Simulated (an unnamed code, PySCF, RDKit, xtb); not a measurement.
# Which structure has the formula CH8AlBOSi?, part 2 of 3

Task: start from the formula CH8AlBOSi, draw up candidate structures, narrow them down in stages, and characterise the one that lies lowest at 298.15 K.

xtb, the unnamed code and PySCF; isolated molecules. Earlier steps stand in the parts before.

### 6 Refinement at B3LYP/6-31G*

6 candidates are relaxed at B3LYP/6-31G* (chosen among the lowest in one piece). The first, c011b:

input.yaml reads:

```yaml
basis:
  gaussian: {orbitals: 6-31G_st_-spherical.json}
crystal:
  periodic: [false, false, false]
  atoms:
    - symbol: C
      position_ang: [1.887247, 0.224080, -0.411297]
    - symbol: Al
      position_ang: [-2.103970, -0.013854, -0.969976]
    - symbol: B
      position_ang: [0.677781, -0.749832, -0.097653]
    - symbol: O
      position_ang: [-0.571064, -0.441477, -0.471915]
    - symbol: Si
      position_ang: [-3.747509, 0.686473, 0.653918]
    - symbol: H
      position_ang: [2.365281, 0.551047, 0.510271]
    - symbol: H
      position_ang: [1.583930, 1.108266, -0.967513]
    - symbol: H
      position_ang: [2.656535, -0.289562, -0.984535]
    - symbol: H
      position_ang: [0.863082, -1.763556, 0.479424]
    - symbol: H
      position_ang: [-2.239269, -0.161051, -2.514604]
    - symbol: H
      position_ang: [-3.232683, 1.691466, 1.613654]
    - symbol: H
      position_ang: [-4.961926, 1.311661, 0.091167]
    - symbol: H
      position_ang: [-4.269964, -0.393082, 1.522273]
hamiltonian: {xc: {name: B3LYP}}
scf: {lower_state_search: "off"}
relax: {f_tol: 0.003}
```

The basis set 6-31G* is read from a file made from the Basis Set Exchange's data (not shown).

Command:

```
dft run input.yaml --threads 2 --pin off --max-ram 4350MiB --events-out events.jsonl --progress --plain --runs-dir runs
```

What it wrote:

```text
Warning: RAYON_NUM_THREADS=2 ignored (pool sized by the plan → 2); use --threads N
The last accepted step is kept in runs//last_step.txt (removed where the run ends without a failure and the disk answers)
Functional definition: B3LYP
  name "B3LYP"
  parameter a0 = 0.2
  parameter ax = 0.72
  parameter ac = 0.81
  exchange = (1 - a0 - ax)*slater_x + ax*b88_x + a0*exact_x
  correlation = (1 - ac)*vwn_rpa_c + ac*lyp_c
these checks for a lower state are left out or cut short: stability, starts, cluster_reference, orbital_swaps, neighbouring_geometries, increment
1082 factors; integrals over basis functions are off by at most 6.3e-4 eV
mean field evaluation 1: about -18359.5218 eV, gradient 6.4e1 eV
mean field evaluation 2: about -18333.2200 eV, gradient 1.2e2 eV
mean field evaluation 4: about -18367.8001 eV, gradient 6.5e0 eV
mean field evaluation 8: about -18367.9536 eV, gradient 7.5e-2 eV
mean field evaluation 16: about -18367.9536 eV, gradient 6.3e-6 eV
mean field -18367.95358839 eV, -675.0098441272 hartree, gradient 6.2e-6 eV, S^2 0.000000; 0 other end points of the search recorded, 0 dependent functions left out
the calculation of the forces begins
reference -18367.95389814 eV, -675.0098555102 hartree; 27, 27 occupied and 67, 67 virtual orbitals, 1082 factors
relax step   1: F+E_penalty+E_count = -18367.95358839 eV  Δ(F+E_penalty+E_count) = +0.000e0 eV  max|allowed force component| = 7.094e-1 eV/Å  Δτ_max = 0.0000 Å  (14 SCF iters, accepted)
these checks for a lower state are left out or cut short: stability, starts, cluster_reference, orbital_swaps, neighbouring_geometries, increment
1082 factors; integrals over basis functions are off by at most 6.2e-4 eV
mean field -18368.04388847 eV, -675.0131625941 hartree, gradient 2.8e-6 eV, S^2 0.000000; 0 other end points of the search recorded, 0 dependent functions left out
the calculation of the forces begins
reference -18368.04420079 eV, -675.0131740714 hartree; 27, 27 occupied and 67, 67 virtual orbitals, 1082 factors
relax step   2: F+E_penalty+E_count = -18368.04388847 eV  Δ(F+E_penalty+E_count) = -9.030e-2 eV  max|allowed force component| = 5.232e-1 eV/Å  Δτ_max = 0.1285 Å  (20 SCF iters, accepted)
these checks for a lower state are left out or cut short: stability, starts, cluster_reference, orbital_swaps, neighbouring_geometries, increment
1082 factors; integrals over basis functions are off by at most 6.2e-4 eV
mean field -18368.05503169 eV, -675.0135720996 hartree, gradient 2.8e-6 eV, S^2 0.000000; 0 other end points of the search recorded, 0 dependent functions left out
the calculation of the forces begins
reference -18368.05534547 eV, -675.0135836310 hartree; 27, 27 occupied and 67, 67 virtual orbitals, 1082 factors
relax step   3: F+E_penalty+E_count = -18368.05503169 eV  Δ(F+E_penalty+E_count) = -1.114e-2 eV  max|allowed force component| = 3.011e-1 eV/Å  Δτ_max = 0.0846 Å  (18 SCF iters, accepted)
[... from here on, the SCF cycles and remarks between the steps are left out ...]
relax step   4: F+E_penalty+E_count = -18368.06283593 eV  Δ(F+E_penalty+E_count) = -7.804e-3 eV  max|allowed force component| = 5.897e-2 eV/Å  Δτ_max = 0.0261 Å  (19 SCF iters, accepted)
relax step   5: F+E_penalty+E_count = -18368.06439447 eV  Δ(F+E_penalty+E_count) = -1.559e-3 eV  max|allowed force component| = 7.842e-2 eV/Å  Δτ_max = 0.0316 Å  (19 SCF iters, accepted)
relax step   6: F+E_penalty+E_count = -18368.06585780 eV  Δ(F+E_penalty+E_count) = -1.463e-3 eV  max|allowed force component| = 1.133e-1 eV/Å  Δτ_max = 0.0711 Å  (18 SCF iters, accepted)
relax step   7: F+E_penalty+E_count = -18368.06842293 eV  Δ(F+E_penalty+E_count) = -2.565e-3 eV  max|allowed force component| = 4.133e-2 eV/Å  Δτ_max = 0.0889 Å  (19 SCF iters, accepted)
relax step   8: F+E_penalty+E_count = -18368.06882393 eV  Δ(F+E_penalty+E_count) = -4.010e-4 eV  max|allowed force component| = 2.226e-2 eV/Å  Δτ_max = 0.0129 Å  (14 SCF iters, accepted)
relax step   9: F+E_penalty+E_count = -18368.06909387 eV  Δ(F+E_penalty+E_count) = -2.699e-4 eV  max|allowed force component| = 2.888e-2 eV/Å  Δτ_max = 0.0163 Å  (14 SCF iters, accepted)
relax step  10: F+E_penalty+E_count = -18368.06942545 eV  Δ(F+E_penalty+E_count) = -3.316e-4 eV  max|allowed force component| = 2.643e-2 eV/Å  Δτ_max = 0.0389 Å  (19 SCF iters, accepted)
relax step  11: F+E_penalty+E_count = -18368.06962312 eV  Δ(F+E_penalty+E_count) = -1.977e-4 eV  max|allowed force component| = 4.239e-2 eV/Å  Δτ_max = 0.0378 Å  (19 SCF iters, accepted)
relax step  12: F+E_penalty+E_count = -18368.06985599 eV  Δ(F+E_penalty+E_count) = -2.329e-4 eV  max|allowed force component| = 3.528e-2 eV/Å  Δτ_max = 0.0102 Å  (14 SCF iters, accepted)
relax step  13: F+E_penalty+E_count = -18368.07012518 eV  Δ(F+E_penalty+E_count) = -2.692e-4 eV  max|allowed force component| = 1.760e-2 eV/Å  Δτ_max = 0.0235 Å  (19 SCF iters, accepted)
relax step  14: F+E_penalty+E_count = -18368.07017402 eV  Δ(F+E_penalty+E_count) = -4.883e-5 eV  max|allowed force component| = 8.162e-3 eV/Å  Δτ_max = 0.0182 Å  (13 SCF iters, accepted)
relax step  15: F+E_penalty+E_count = -18368.07018519 eV  Δ(F+E_penalty+E_count) = -1.118e-5 eV  max|allowed force component| = 1.694e-2 eV/Å  Δτ_max = 0.0131 Å  (13 SCF iters, accepted)
relax step  16: F+E_penalty+E_count = -18368.07020329 eV  Δ(F+E_penalty+E_count) = -1.810e-5 eV  max|allowed force component| = 9.220e-3 eV/Å  Δτ_max = 0.0014 Å  (13 SCF iters, accepted)
relax step  17: F+E_penalty+E_count = -18368.07022037 eV  Δ(F+E_penalty+E_count) = -1.708e-5 eV  max|allowed force component| = 8.579e-3 eV/Å  Δτ_max = 0.0128 Å  (13 SCF iters, accepted)
relax step  18: F+E_penalty+E_count = -18368.07023246 eV  Δ(F+E_penalty+E_count) = -1.208e-5 eV  max|allowed force component| = 1.022e-2 eV/Å  Δτ_max = 0.0044 Å  (13 SCF iters, accepted)
relax step  19: F+E_penalty+E_count = -18368.07023720 eV  Δ(F+E_penalty+E_count) = -4.748e-6 eV  max|allowed force component| = 9.428e-3 eV/Å  Δτ_max = 0.0044 Å  (12 SCF iters, accepted)
relax step  20: F+E_penalty+E_count = -18368.07024206 eV  Δ(F+E_penalty+E_count) = -4.854e-6 eV  max|allowed force component| = 5.812e-3 eV/Å  Δτ_max = 0.0092 Å  (12 SCF iters, accepted)
relax step  21: F+E_penalty+E_count = -18368.07024655 eV  Δ(F+E_penalty+E_count) = -4.492e-6 eV  max|allowed force component| = 2.812e-3 eV/Å  Δτ_max = 0.0055 Å  (13 SCF iters, accepted)
relax step  22: F+E_penalty+E_count = -18368.07025064 eV  Δ(F+E_penalty+E_count) = -4.090e-6 eV  max|allowed force component| = 2.374e-3 eV/Å  Δτ_max = 0.0032 Å  (12 SCF iters, accepted)
relax step  23: F+E_penalty+E_count = -18368.07025877 eV  Δ(F+E_penalty+E_count) = -8.130e-6 eV  max|allowed force component| = 3.753e-3 eV/Å  Δτ_max = 0.0069 Å  (13 SCF iters, accepted)
relax step  24: F+E_penalty+E_count = -18368.07027394 eV  Δ(F+E_penalty+E_count) = -1.517e-5 eV  max|allowed force component| = 1.171e-2 eV/Å  Δτ_max = 0.0265 Å  (13 SCF iters, accepted)
relax step  25: F+E_penalty+E_count = -18368.07028191 eV  Δ(F+E_penalty+E_count) = -7.971e-6 eV  max|allowed force component| = 9.874e-3 eV/Å  Δτ_max = 0.0090 Å  (13 SCF iters, accepted)
relax step  26: F+E_penalty+E_count = -18368.07029591 eV  Δ(F+E_penalty+E_count) = -1.400e-5 eV  max|allowed force component| = 7.791e-3 eV/Å  Δτ_max = 0.0079 Å  (12 SCF iters, accepted)
relax step  27: F+E_penalty+E_count = -18368.07031498 eV  Δ(F+E_penalty+E_count) = -1.907e-5 eV  max|allowed force component| = 7.371e-3 eV/Å  Δτ_max = 0.0187 Å  (13 SCF iters, accepted)
relax step  28: F+E_penalty+E_count = -18368.07032737 eV  Δ(F+E_penalty+E_count) = -1.239e-5 eV  max|allowed force component| = 7.908e-3 eV/Å  Δτ_max = 0.0159 Å  (13 SCF iters, accepted)
relax step  29: F+E_penalty+E_count = -18368.07034105 eV  Δ(F+E_penalty+E_count) = -1.369e-5 eV  max|allowed force component| = 8.867e-3 eV/Å  Δτ_max = 0.0176 Å  (13 SCF iters, accepted)
relax step  30: F+E_penalty+E_count = -18368.07035265 eV  Δ(F+E_penalty+E_count) = -1.160e-5 eV  max|allowed force component| = 8.691e-3 eV/Å  Δτ_max = 0.0132 Å  (13 SCF iters, accepted)
relax step  31: F+E_penalty+E_count = -18368.07036633 eV  Δ(F+E_penalty+E_count) = -1.368e-5 eV  max|allowed force component| = 8.933e-3 eV/Å  Δτ_max = 0.0236 Å  (12 SCF iters, accepted)
relax step  32: F+E_penalty+E_count = -18368.07037726 eV  Δ(F+E_penalty+E_count) = -1.093e-5 eV  max|allowed force component| = 1.184e-2 eV/Å  Δτ_max = 0.0225 Å  (13 SCF iters, accepted)
relax step  33: F+E_penalty+E_count = -18368.07038894 eV  Δ(F+E_penalty+E_count) = -1.168e-5 eV  max|allowed force component| = 1.179e-2 eV/Å  Δτ_max = 0.0094 Å  (12 SCF iters, accepted)
relax step  34: F+E_penalty+E_count = -18368.07040769 eV  Δ(F+E_penalty+E_count) = -1.875e-5 eV  max|allowed force component| = 6.879e-3 eV/Å  Δτ_max = 0.0127 Å  (13 SCF iters, accepted)
relax step  35: F+E_penalty+E_count = -18368.07042602 eV  Δ(F+E_penalty+E_count) = -1.832e-5 eV  max|allowed force component| = 6.708e-3 eV/Å  Δτ_max = 0.0184 Å  (13 SCF iters, accepted)
relax step  36: F+E_penalty+E_count = -18368.07044110 eV  Δ(F+E_penalty+E_count) = -1.508e-5 eV  max|allowed force component| = 1.015e-2 eV/Å  Δτ_max = 0.0260 Å  (14 SCF iters, accepted)
relax step  37: F+E_penalty+E_count = -18368.07044937 eV  Δ(F+E_penalty+E_count) = -8.274e-6 eV  max|allowed force component| = 8.203e-3 eV/Å  Δτ_max = 0.0187 Å  (13 SCF iters, accepted)
relax step  38: F+E_penalty+E_count = -18368.07045500 eV  Δ(F+E_penalty+E_count) = -5.626e-6 eV  max|allowed force component| = 5.420e-3 eV/Å  Δτ_max = 0.0070 Å  (12 SCF iters, accepted)
relax step  39: F+E_penalty+E_count = -18368.07046057 eV  Δ(F+E_penalty+E_count) = -5.569e-6 eV  max|allowed force component| = 4.689e-3 eV/Å  Δτ_max = 0.0113 Å  (13 SCF iters, accepted)
relax step  40: F+E_penalty+E_count = -18368.07046401 eV  Δ(F+E_penalty+E_count) = -3.448e-6 eV  max|allowed force component| = 3.185e-3 eV/Å  Δτ_max = 0.0065 Å  (12 SCF iters, accepted)
relax step  41: F+E_penalty+E_count = -18368.07046628 eV  Δ(F+E_penalty+E_count) = -2.270e-6 eV  max|allowed force component| = 3.983e-3 eV/Å  Δτ_max = 0.0073 Å  (12 SCF iters, accepted)
relax step  42: F+E_penalty+E_count = -18368.07046866 eV  Δ(F+E_penalty+E_count) = -2.381e-6 eV  max|allowed force component| = 2.414e-3 eV/Å  Δτ_max = 0.0103 Å  (13 SCF iters, accepted)
these checks for a lower state are left out or cut short: stability, starts, cluster_reference, orbital_swaps, neighbouring_geometries, increment
1082 factors; integrals over basis functions are off by at most 6.5e-4 eV
mean field -18368.07047024 eV, -675.0141394561 hartree, gradient 1.6e-6 eV, S^2 0.000000; 0 other end points of the search recorded, 0 dependent functions left out
the calculation of the forces begins
reference -18368.07078676 eV, -675.0141510879 hartree; 27, 27 occupied and 67, 67 virtual orbitals, 1082 factors
relax step  43: F+E_penalty+E_count = -18368.07047024 eV  Δ(F+E_penalty+E_count) = -1.577e-6 eV  max|allowed force component| = 2.529e-3 eV/Å  Δτ_max = 0.0188 Å  (13 SCF iters, accepted)
Total energy: -18368.07078676 eV, -675.0141510879 hartree
Atom 0 at     1.856515     0.257236    -0.262147 Å, force     0.001678     0.000371    -0.001032 eV/Å
Atom 1 at    -2.176424    -0.093063    -1.072908 Å, force    -0.000079     0.000832     0.000060 eV/Å
Atom 2 at     0.675896    -0.786843    -0.222725 Å, force    -0.001206    -0.000142    -0.000898 eV/Å
Atom 3 at    -0.575211    -0.473889    -0.614039 Å, force     0.001259    -0.000407     0.002529 eV/Å
Atom 4 at    -3.686473     0.758793     0.667315 Å, force    -0.000361    -0.000180     0.000918 eV/Å
Atom 5 at     2.297549     0.369639     0.738904 Å, force    -0.000417    -0.000178    -0.000778 eV/Å
Atom 6 at     1.563328     1.248893    -0.625820 Å, force     0.000491    -0.001279    -0.000092 eV/Å
Atom 7 at     2.671454    -0.118694    -0.897842 Å, force    -0.001626     0.000931     0.001477 eV/Å
Atom 8 at     0.873237    -1.912061     0.167046 Å, force     0.000363     0.000252    -0.000148 eV/Å
Atom 9 at    -2.530083    -0.330249    -2.601088 Å, force    -0.000327     0.000066    -0.000840 eV/Å
Atom 10 at    -3.130129     1.975942     1.327971 Å, force    -0.000901    -0.001561    -0.000791 eV/Å
Atom 11 at    -5.021963     1.122130     0.110926 Å, force     0.001095    -0.000352     0.000848 eV/Å
Atom 12 at    -3.910225    -0.257255     1.737623 Å, force     0.000031     0.001648    -0.001254 eV/Å
Dipole moment:    -0.058741     0.081189    -0.062060 e Å
Checks for a lower state left out: stability, starts, cluster_reference, orbital_swaps, neighbouring_geometries, increment
```

Run time: 2.1 min. Hardware: 2 threads of Intel Xeon at 2.70GHz, shared host.

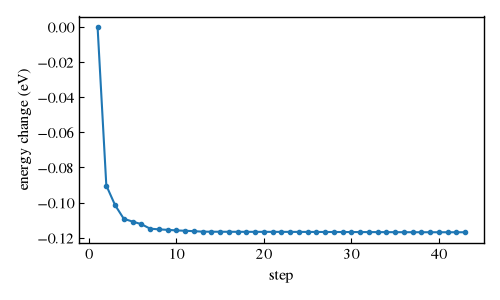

Energy along the run, all evaluated steps.

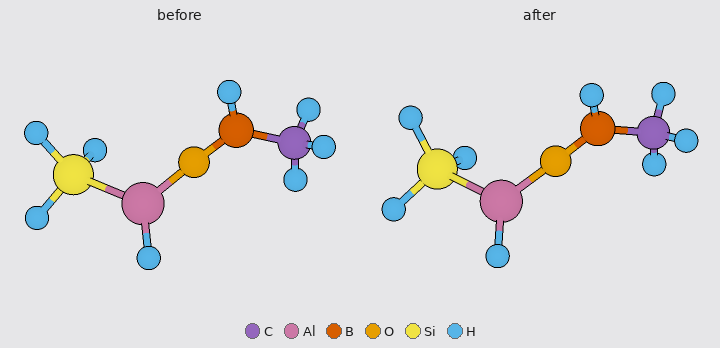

Before and after, at one scale.

After the run. Bond lengths: C1–B3 1.577 Å, Al2–O4 1.709 Å, B3–O4 1.348 Å, Al2–Si5 2.456 Å, C1–H6 1.100 Å, C1–H7 1.096 Å, C1–H8 1.100 Å, B3–H9 1.207 Å, Al2–H10 1.586 Å, Si5–H11 1.492 Å, Si5–H12 1.492 Å, Si5–H13 1.493 Å. Some angles: C1–B3–O4 122.3°, Al2–O4–B3 178.6°, O4–Al2–Si5 117.6°, C1–B3–H9 120.2°, O4–B3–H9 117.5°, B3–C1–H6 110.2°, B3–C1–H7 114.0°, B3–C1–H8 110.1°, O4–Al2–H10 115.7°, Si5–Al2–H10 126.7°.

### 7 The relaxed candidates

```csv
label,spin,r2SCAN-D4/def2-SVP (kcal/mol),"B3LYP/6-31G*, relaxed (kcal/mol)",time,note
c011b,singlet,0.0,0.0,2.1 min,
c011a,singlet,2.5,0.0,2.6 min,same minimum as c011b
c788a,singlet,3.6,2.9,1.9 min,
c788b,singlet,3.6,2.9,98 s,same minimum as c788a
c719b,singlet,3.3,3.9,98 s,same minimum as c719a
c719a,singlet,3.1,3.9,2 min,
```

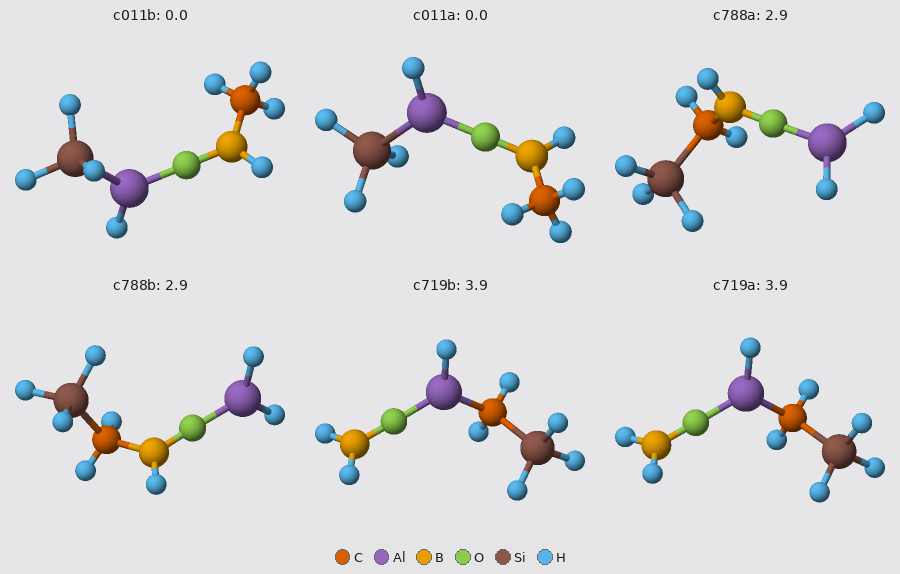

The relaxed structures, with energies at B3LYP/6-31G* in kcal/mol.

### 8 Vibrations and thermal terms

The lowest few in one piece go on as finalists. Harmonic vibrations at B3LYP/6-31G* test each finalist and give the zero-point energy and the thermal terms. The first, c011b:

input.yaml reads:

```yaml
crystal:
  periodic: [false, false, false]
  atoms:
    - {symbol: C, position_ang: [1.856515, 0.257236, -0.262147]}
    - {symbol: Al, position_ang: [-2.176424, -0.093063, -1.072908]}
    - {symbol: B, position_ang: [0.675896, -0.786843, -0.222725]}
    - {symbol: O, position_ang: [-0.575211, -0.473889, -0.614039]}
    - {symbol: Si, position_ang: [-3.686473, 0.758793, 0.667315]}
    - {symbol: H, position_ang: [2.297549, 0.369639, 0.738904]}
    - {symbol: H, position_ang: [1.563328, 1.248893, -0.625820]}
    - {symbol: H, position_ang: [2.671454, -0.118694, -0.897842]}
    - {symbol: H, position_ang: [0.873237, -1.912061, 0.167046]}
    - {symbol: H, position_ang: [-2.530083, -0.330249, -2.601088]}
    - {symbol: H, position_ang: [-3.130129, 1.975942, 1.327971]}
    - {symbol: H, position_ang: [-5.021963, 1.122130, 0.110926]}
    - {symbol: H, position_ang: [-3.910225, -0.257255, 1.737623]}
basis:
  gaussian:
    orbitals: 6-31G_st_-spherical.json
hamiltonian:
  xc: {name: B3LYP}
scf:
  lower_state_search: "off"
phonons: {}
```

The basis set 6-31G* is read from a file made from the Basis Set Exchange's data (not shown).

Command:

```
dft run input.yaml --threads 2 --pin off --max-ram 4350MiB --events-out events.jsonl --progress --plain --runs-dir runs
```

What it wrote (excerpt; [...] marks lines left out):

```text
Warning: RAYON_NUM_THREADS=2 ignored (pool sized by the plan → 2); use --threads N
[... 2 set-up lines as earlier in the session ...]
[...]
1081 factors; integrals over basis functions are off by at most 5.4e-4 eV
[...]
mean field -18368.07045504 eV, -675.0141388976 hartree, gradient 6.2e-6 eV, S^2 0.000000; 0 other end points of the search recorded, 0 dependent functions left out
[...]
Atom 12 at    -3.910225    -0.257255     1.737623 Å, force     0.000033     0.001664    -0.001252 eV/Å
Dipole moment:    -0.058741     0.081189    -0.062062 e Å
Vibrations: 25.79 45.50 71.43 89.29 108.32 177.06 352.55 363.12 400.65 474.41 508.25 625.93 653.45 689.09 855.28 883.65 945.60 948.65 1003.75 1016.06 1186.20 1358.11 1436.07 1494.97 1507.55 1943.54 2214.18 2223.13 2229.16 2570.65 3024.73 3076.11 3110.98 cm⁻¹, zero-point energy 2.331722 eV
Checks for a lower state left out: stability, starts, cluster_reference, orbital_swaps, neighbouring_geometries, increment
```

Wall time 3 min (2 threads of Intel Xeon at 2.70GHz, shared host).

### 9 Thermal terms of the finalists

At 298.15 K and 1 atm, ideal gas, rigid rotor and harmonic oscillator:

```csv
label,SMILES,spin,point group,lowest mode (cm⁻¹),zero-point (kcal/mol),G − E (kcal/mol)
c011b,CB[O][AlH][SiH3],singlet,C1,26,53.8,30.5
c788a,[AlH2][O]BC[SiH3],singlet,C1,35,52.5,30.3
c719a,B[O][AlH][CH2][SiH3],singlet,C1,26,53.0,30.4
```

Chiral structures get −RT ln 2 for their mirror image.

### 10 Energies at the top level

Each finalist gets a single point at CCSD(T)/def2-SVP + MP2/def2-TZVPP - MP2/def2-SVP.

c011b, CCSD(T)/def2-SVP:

Edit input.yaml of step 8 so:

```diff
@@ -18,7 +18,5 @@
   gaussian:
-    orbitals: 6-31G_st_-spherical.json
-hamiltonian:
-  xc: {name: B3LYP}
-scf:
-  lower_state_search: "off"
-phonons: {}
+    orbitals: def2-SVP
+correlation:
+  method: ccsd_t
+  frozen_orbitals: {Si: 5, C: 1, O: 1, B: 1, H: 0, Al: 5}
```

Command:

```
dft run input.yaml --threads 2 --pin off --max-ram 4350MiB --events-out events.jsonl --progress --plain --runs-dir runs
```

What it wrote (excerpt; [...] marks lines left out):

```text
Warning: RAYON_NUM_THREADS=2 ignored (pool sized by the plan → 2); use --threads N
Functional definition: HF
  name "HF"
[...]
1156 factors; integrals over basis functions are off by at most 1.2e-3 eV
[...]
mean field -18306.46618423 eV, -672.7502237019 hartree, gradient 9.2e-7 eV, S^2 0.000000; 0 other end points of the search recorded, 0 dependent functions left out
13 core orbitals not correlated: weight in the atoms' cores, before any rotation towards them, 1.000 or more for the frozen orbitals, at most 0.000 for the correlated occupied ones
reference -18306.46618423 eV, -672.7502237019 hartree; 14, 14 occupied and 91, 91 virtual orbitals, 1156 factors
second order -15.58608095 eV of doubles, -0.00000000 eV of singles
cycle   1  -16.71867119 eV  change    -1.1e0 eV  update   1.1e-1
[...]
cycle  10  -17.38152821 eV  change    6.9e-6 eV  update   1.3e-5
perturbative correction -0.44485065 eV, -0.0163479600 hartree
Total energy: -18324.29256310 eV, -673.4053310422 hartree
```

Wall time 11 s (2 threads of Intel Xeon at 2.70GHz, shared host); peak memory 0.58 GiB.

### 11 c011b at MP2/def2-TZVPP

Edit input.yaml of step 10 so:

```diff
@@ -18,5 +18,5 @@
   gaussian:
-    orbitals: def2-SVP
+    orbitals: def2-TZVPP
 correlation:
-  method: ccsd_t
+  method: mp2
   frozen_orbitals: {Si: 5, C: 1, O: 1, B: 1, H: 0, Al: 5}
```

Command:

```
dft run input.yaml --threads 2 --pin off --max-ram 4350MiB --events-out events.jsonl --progress --plain --runs-dir runs
```

What it wrote (excerpt; [...] marks lines left out):

```text
Warning: RAYON_NUM_THREADS=2 ignored (pool sized by the plan → 2); use --threads N
[... 2 set-up lines as earlier in the session ...]
[...]
1683 factors; integrals over basis functions are off by at most 1.5e-3 eV
[...]
mean field -18316.01580105 eV, -673.1011656471 hartree, gradient 2.5e-6 eV, S^2 0.000000; 0 other end points of the search recorded, 0 dependent functions left out
13 core orbitals not correlated: weight in the atoms' cores, before any rotation towards them, 1.000 or more for the frozen orbitals, at most 0.000 for the correlated occupied ones
reference -18316.01580105 eV, -673.1011656471 hartree; 14, 14 occupied and 262, 262 virtual orbitals, 1683 factors
second order -19.43131441 eV of doubles, -0.00000000 eV of singles
Total energy: -18335.44711546 eV, -673.8152532807 hartree
```

Run time: 11 s. Hardware: 2 threads of Intel Xeon at 2.70GHz, shared host; peak memory 0.73 GiB.

(Continued in part 3 of 3.)
